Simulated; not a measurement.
**Run report: GeSi, single-point calculation**

- system: GeSi (slab, 4 atoms in the cell)
- method: DFT PBE+D3(BJ), scalar-relativistic, plane waves, PAW, PAW set soft_1, no spin polarisation

Figures and captions count atoms from 1; the log counts them from 0 in places.

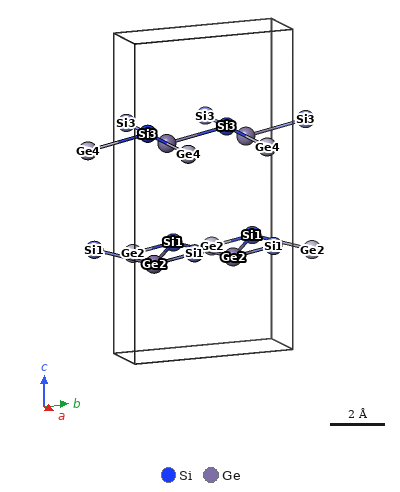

Fig. 1: The input geometry (ball-and-stick view of the 1 × 2 repeat of the cell, with the vacuum cut short, seen slightly off an axis; neighbours outside the cell are drawn fainter; atoms are numbered from 1 in the order of the input). Near neighbours in the crystal (not all of them lie inside the picture): Si has 3 Ge at 2.34 Å; Ge has 3 Si at 2.34 Å.

### The input
```yaml
crystal:
  lattice:
    - [3.9206516688, 0.0, 0.0]
    - [-1.9603258344, 3.3953839446, 0.0]
    - [0.0, 0.0, 18.6760188852]
  atoms:
    - { symbol: Si, position: [0.3333333333, 0.6666666667, 0.2724354411] }
    - { symbol: Ge, position: [0.6666666667, 0.3333333333, 0.2409507094] }
    - { symbol: Si, position: [0.7777777778, 0.2222222222, 0.5057833226] }
    - { symbol: Ge, position: [0.4444444444, 0.5555555556, 0.474298591] }
basis:
  ecutwfc: 420
kpoints:
  mp_grid: { grid: [9, 9, 1] }
hamiltonian:
  xc: pbe
  pseudopotentials: { kind: paw, paw: { folder: soft_1 } }
  dispersion: d3bj
scf:
  occupations: { method: gaussian, width: 0.1 }
output:
  forces: true
  eigenvalues: true
  write_density: true
  write_potential: true
  elf: true
  volumetric_format: npy
efield:
  axis: 3
  dipole_correction: true
  ramp_width: 0.04
```

Hardware: 1 thread of Arm Neoverse V1, 24 GiB of memory available, shared host.

Command:
```bash
dft run input.yaml --threads 1 --pin off --max-ram 3072MiB --backend cpu --events-out ev --progress --plain --runs-dir out
```

### What the program printed
```
Engine: dft, aarch64-unknown-linux-gnu
Pseudopotentials: kind: paw
Pseudopotential: Si, paw, valence charge 4, recommended cutoff 420 eV (normal), [file]
Pseudopotential: Ge, paw, valence charge 14, recommended cutoff 420 eV (normal), [file]
Functional definition: PBE
  parameter kappa = 0.804
  parameter beta = 0.06672455060314922
  exchange = pbe_x(kappa = kappa, mu = beta*pi^2/3)
  correlation = pbe_c(beta = beta)
Crystal: 4 atoms, lattice volume = 248.617 Å³
Basis set: ecut = 420 eV, 4935 PW (Γ), exchange–correlation on 54×54×250 points (8 copies of the dense FFT grid, shifted against one another)
Bands: 22, of which v1, the nominal top of the filled ones, is band 18 counted from 1 (17 counted from 0)
Symmetry: 2 space group operations
Space group: Cm (ITA 8), of the structure as read, at distance tolerance 6.3e-5 Å
k-points: 25 of 81 (time reversal used)
Non-local potential: Si, projectors of the file, l = 0: 2, l = 1: 2, l = 2: 1
Non-local potential: Ge, projectors of the file, l = 0: 2, l = 1: 2, l = 2: 3, l = 3: 1
PAW form: soft (Blöchl's): semilocal exchange-correlation on the pseudo side does not see the compensation charge
PAW one-centre angular grid: Si, 110 points (default); XC on 64 Gauss nodes
PAW one-centre angular grid: Ge, 590 points (default); XC on 64 Gauss nodes
Initial density: superposition of atomic densities (neutral atoms: chi_scale 0, normalization atom)
Initial wavefunctions: pseudopotential atomic-orbital guess
Functional: x = pbe(κ = 0.804, μ = 0.2195149727645171), c = pbe(β = 0.06672455060314922)
SCF iter   1: F=—  HF=-9860.554326 eV  |F-HF|=—  |Δ(HF+E_count)|=         —  Δρ=2.26e-2  dr2=1.34e0  ethr=3.10e-3  p=0.000 e·Å  D=4.39e-7 V/Å  ΔV_dip=-0.00 eV  dr2_dipole=4.11e-3  V_vac-E_F(+/−)=5.72/5.72 eV  ⟨swp⟩=7.4  Hψ=3030  notcnv=0
efield: sawtooth ramp at fractional position 0.8534 (placed from the atoms, in the widest stretch of the axis that holds none; the zero of the levels goes with the place), width 0.0400; the density the first Hamiltonian is built on has a dipole p = 0.000 e·Å; the dipole correction subtracts the counter field D = 4.39e-7 V/Å, which shifts the + side's vacuum level by -0.00 eV against the − side's; the planar-averaged density in the ramp window peaks in size at 6.0e-7 e/Å³
preconditioner: auto → Resta (q_TF=auto, 1.977 Å⁻¹)  ε∞=2.7  [insulator: Δε(μ)=0.433 eV  Ē_g=7.324 eV  σ=0.100 eV  W_gap=1.00  n_scr=40 (ndim 8)  ℏωp=9.4 eV  f_vac=0.513  D(μ)=0.01/eV (n_scr^D=0)  ε∞_Penn≈2.7  vacuum switching on, ρ_ref=3.9e-3 e/Å³]
SCF iter   2: F=—  HF=-9860.297030 eV  |F-HF|=—  |Δ(HF+E_count)|=   2.57e-1  Δρ=1.23e-2  dr2=4.30e-1  ethr=3.10e-3  p=-0.022 e·Å  D=-1.58e-2 V/Å  ΔV_dip=0.30 eV  dr2_dipole=1.51e-2  V_vac-E_F(+/−)=5.41/5.12 eV  ⟨swp⟩=2.0  Hψ=849  notcnv=0
SCF iter   3: F=—  HF=-9860.343764 eV  |F-HF|=—  |Δ(HF+E_count)|=   4.67e-2  Δρ=6.82e-3  dr2=1.09e0  ethr=1.19e-3  p=0.096 e·Å  D=6.97e-2 V/Å  ΔV_dip=-1.30 eV  dr2_dipole=6.18e-1  V_vac-E_F(+/−)=4.17/5.47 eV  ⟨swp⟩=3.7  Hψ=1266  notcnv=0  recentre
SCF iter   4: F=—  HF=-9860.197775 eV  |F-HF|=—  |Δ(HF+E_count)|=   1.46e-1  Δρ=1.26e-3  dr2=4.80e-3  ethr=1.19e-3  p=-0.011 e·Å  D=-8.20e-3 V/Å  ΔV_dip=0.15 eV  dr2_dipole=1.17e-5  V_vac-E_F(+/−)=4.77/4.62 eV  ⟨swp⟩=3.4  Hψ=1210  notcnv=0
SCF iter   5: F=—  HF=-9860.199786 eV  |F-HF|=—  |Δ(HF+E_count)|=   2.01e-3  Δρ=6.31e-4  dr2=1.42e-3  ethr=1.33e-5  p=-0.011 e·Å  D=-7.76e-3 V/Å  ΔV_dip=0.15 eV  dr2_dipole=4.20e-6  V_vac-E_F(+/−)=4.73/4.58 eV  ⟨swp⟩=2.0  Hψ=701  notcnv=0
SCF iter   6: F=—  HF=-9860.201013 eV  |F-HF|=—  |Δ(HF+E_count)|=   1.23e-3  Δρ=2.38e-4  dr2=5.43e-4  ethr=3.96e-6  p=-0.011 e·Å  D=-7.71e-3 V/Å  ΔV_dip=0.14 eV  dr2_dipole=4.02e-6  V_vac-E_F(+/−)=4.68/4.53 eV  ⟨swp⟩=2.0  Hψ=750  notcnv=0
SCF iter   7: F=—  HF=-9860.200954 eV  |F-HF|=—  |Δ(HF+E_count)|=   5.83e-5  Δρ=8.16e-5  dr2=3.22e-5  ethr=1.51e-6  p=-0.011 e·Å  D=-7.69e-3 V/Å  ΔV_dip=0.14 eV  dr2_dipole=3.93e-7  V_vac-E_F(+/−)=4.66/4.52 eV  ⟨swp⟩=2.0  Hψ=651  notcnv=0
SCF iter   8: F=—  HF=-9860.200935 eV  |F-HF|=—  |Δ(HF+E_count)|=   1.92e-5  Δρ=2.65e-5  dr2=2.88e-6  ethr=8.94e-8  p=-0.011 e·Å  D=-7.82e-3 V/Å  ΔV_dip=0.15 eV  dr2_dipole=1.62e-7  V_vac-E_F(+/−)=4.66/4.51 eV  ⟨swp⟩=2.0  Hψ=976  notcnv=0
SCF iter   9: F=—  HF=-9860.200936 eV  |F-HF|=—  |Δ(HF+E_count)|=   1.19e-6  Δρ=9.82e-6  dr2=4.17e-7  ethr=8.00e-9  p=-0.011 e·Å  D=-7.83e-3 V/Å  ΔV_dip=0.15 eV  dr2_dipole=3.16e-8  V_vac-E_F(+/−)=4.66/4.51 eV  ⟨swp⟩=2.0  Hψ=1001  notcnv=0
SCF iter  10: F=-9860.200937 eV  HF=-9860.200937 eV  |F-HF|=7.67e-8  |Δ(HF+E_count)|=   3.92e-7  Δρ=3.19e-6  dr2=3.72e-8  ethr=2.78e-10  p=-0.011 e·Å  D=-7.82e-3 V/Å  ΔV_dip=0.15 eV  dr2_dipole=8.84e-10  V_vac-E_F(+/−)=4.66/4.51 eV  ⟨swp⟩=13.3  Hψ=4564  notcnv=0
SCF 1 converged in 10 iterations: F = -9860.200937 eV  dr2 = 3.72e-8
  greatest PAW one-centre occupation: 0.998 electrons in one spin orbital (limit 2), on the Ge atom at site 3 (counted from 0), in its partial waves of l = 2
```

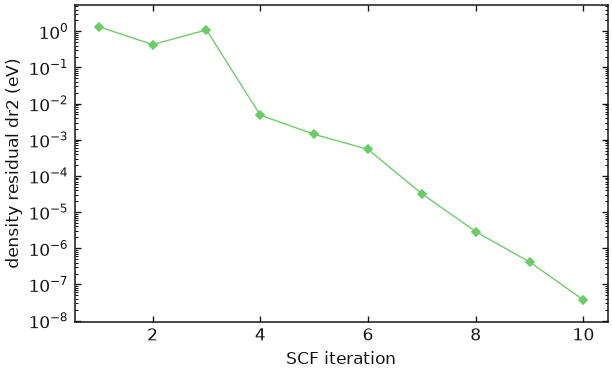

Fig. 2: Convergence of the self-consistent field: density residual dr2 against the SCF iteration. The residual comes down, with one marked jump up, by a factor of about 2.5, at step 3.

```
SCF converged after 10 iterations
Free energy (F): -9860.200937 eV
Harris-Foulkes:  -9860.200937 eV  (|F-HF|=7.67e-8)
Internal energy: -9860.200911 eV  (E = F + TS)
E sigma→0 (E₀):  -9860.200924 eV
Entropy (-TS):   -0.000026 eV (-0.007 meV/atom)
Fermi energy:    -0.474941 eV
Dipole field:    D = -0.007853 V/Å  (p = -0.010790 e·Å, saw-weighted, corrected)
Work function:   Φ+ = 4.6568 eV   Φ− = 4.5102 eV
Levels:          The Fermi level and band energies are counted from a zero that moves with the ramp; work functions are not
--- Per-component energies (eV) ---
  E_band       = -582.839152
  E_kinetic    = 261.576273
  E_local      = -14802.262520  (includes V_loc(G=0)·N_el)
  E_nonlocal   = 479.420709
  E_hartree    = 7140.791402
  E_xc         = -253.134204
  E_vxc        = -221.230209  (∫ρ·V_xc dr)
  E_paw        = -5047.094084  (= ΣΔE_a)
  E_vpaw       = -581.880560  (= ΣTr[D̂ρ^β])
  E_aug_tail   = 0.000117  (compensation charges beyond the density's cutoff)
  E_efield     = 0.000042  (sawtooth field / dipole correction)
  E_vefield    = -0.046094  (∫n·V_field dr)
  E_ewald      = 2361.405140
  E_disp       = -0.903786  (pairwise vdW)
  E_smearing   = -0.000026  (= −TS)
  E_closure    = 0.000000  (closes the sum)
  Σ components = -9860.200937   (vs F -9860.200937, Δ=0.00e0)
--- Forces (eV/Å), atoms counted from 1 ---
  atom   1  Si     0.00316682    -0.00182836     0.19479627
  atom   2  Ge    -0.01677614     0.00968571    -0.01316985
  atom   3  Si     0.00882791    -0.00509679     0.01402848
  atom   4  Ge     0.00478062    -0.00276009    -0.19565949
  max |Σ_I F_I| component: 4.59e-6 eV/Å
--- Band table (eV; the first three rows and the last of 25) ---
  k-point 0: bands = ["-24.8675", "-24.8509", "-24.8392", "-24.8380", "-24.8206", "-24.8196", "-24.8005", "-24.7994", "-24.7772", "-24.7769", "-11.8296", "-11.7001", "-4.2545", "-3.2530", "-1.2935", "-1.2880", "-1.2345", "-1.2263", "0.7599", "0.8549", "1.6208", "2.9958"]
  k-point 1: bands = ["-24.8667", "-24.8502", "-24.8394", "-24.8383", "-24.8208", "-24.8199", "-24.8005", "-24.7985", "-24.7772", "-24.7759", "-11.6889", "-11.5596", "-4.2027", "-3.3320", "-2.4516", "-2.2406", "-1.5555", "-1.4976", "1.5522", "1.6381", "1.8216", "3.0105"]
  k-point 2: bands = ["-24.8649", "-24.8483", "-24.8402", "-24.8386", "-24.8216", "-24.8202", "-24.8007", "-24.7959", "-24.7776", "-24.7732", "-11.2731", "-11.1448", "-4.7809", "-4.5583", "-3.2957", "-2.4267", "-2.0771", "-2.0177", "1.3740", "1.5622", "1.7582", "2.9260"]
  k-point 24: bands = ["-24.8616", "-24.8449", "-24.8429", "-24.8381", "-24.8244", "-24.8197", "-24.8004", "-24.7915", "-24.7779", "-24.7681", "-9.8634", "-9.7706", "-7.5135", "-7.4133", "-2.7916", "-2.6971", "-2.1226", "-1.3547", "-0.0167", "0.7347", "0.9508", "1.2361"]
```

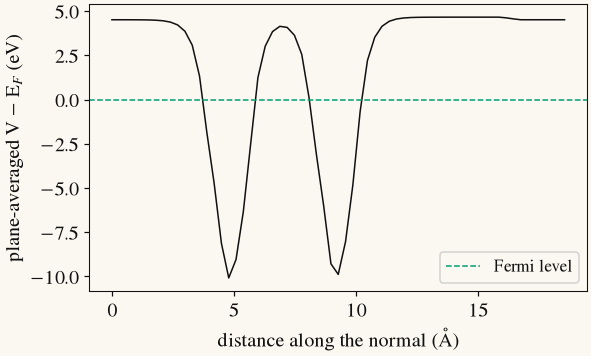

Fig. 3: Plane average of the electrostatic potential energy of an electron across the cell, from the Fermi level. The vacuum level lies 4.66 eV above the Fermi level on the upper side and 4.51 eV on the lower.

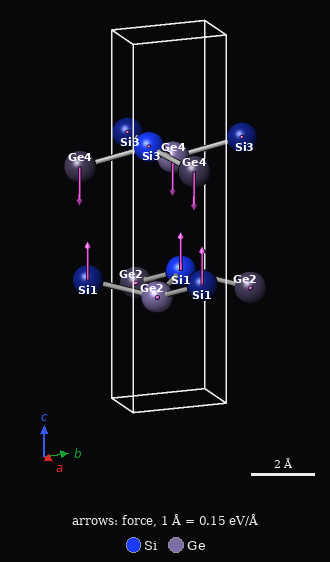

Fig. 4: Forces on the atoms as pink arrows (ball-and-stick view of the cell of the calculation, with the vacuum cut short, seen slightly off an axis; neighbours outside the cell are drawn fainter; atoms are numbered from 1 in the order of the input). The largest act on Ge4 (0.20 eV/Å); Si1 (0.19 eV/Å). The geometry is not a stationary point of this energy.

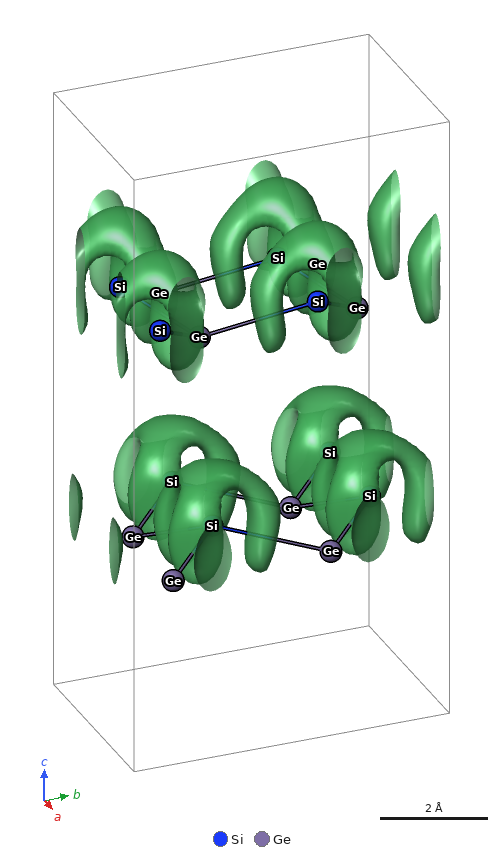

Fig. 5: Isosurface of the ELF at 0.8 (green), seen slightly off an axis. Core shells and regions of very low density are left out. Sticks mark near contacts. Counts are for one cell; the picture repeats the cell along the surface.  Values along the shortest contacts: Si–Ge (2.34 Å): the ELF peaks at about 0.90 between the atoms, which marks a shared electron pair. Core electrons are frozen (PAW), so the fields are smoothed inside the atomic spheres.

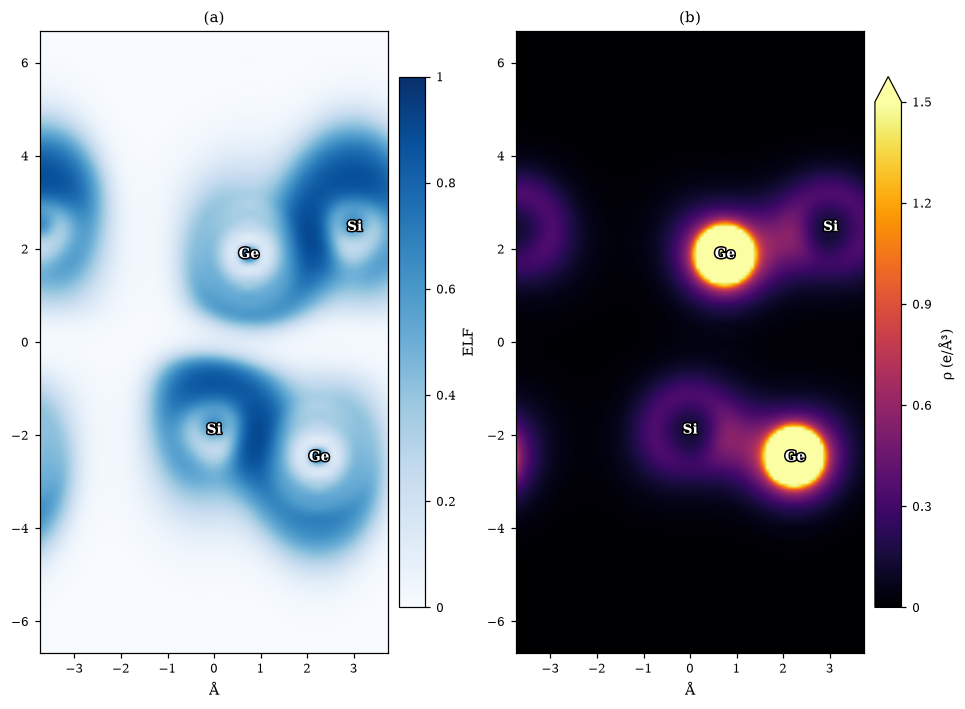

Fig. 6: (a) electron localisation function; (b) valence charge density (pseudo) on the (110) plane of the calculation cell, a cut from vacuum to vacuum. The section cuts through Si and Ge sites. The density dies away to nearly zero in the vacuum. The strong features right at Ge lie inside the PAW spheres (semicore, d or f shells) and say nothing about bonding.

### Results in brief

- outcome: converged
- electrons treated: 36
- free energy: −9860.2009 eV
- work function, top face: 4.66 eV
- work function, bottom face: 4.51 eV
- Fermi energy: −0.475 eV
- gap on the k-point mesh: 0.46 eV
- work function (upper face): 4.66 eV
- largest force (length of the vector): 0.196 eV/Å
- wall time: 18 s
- peak memory: 0.43 GiB
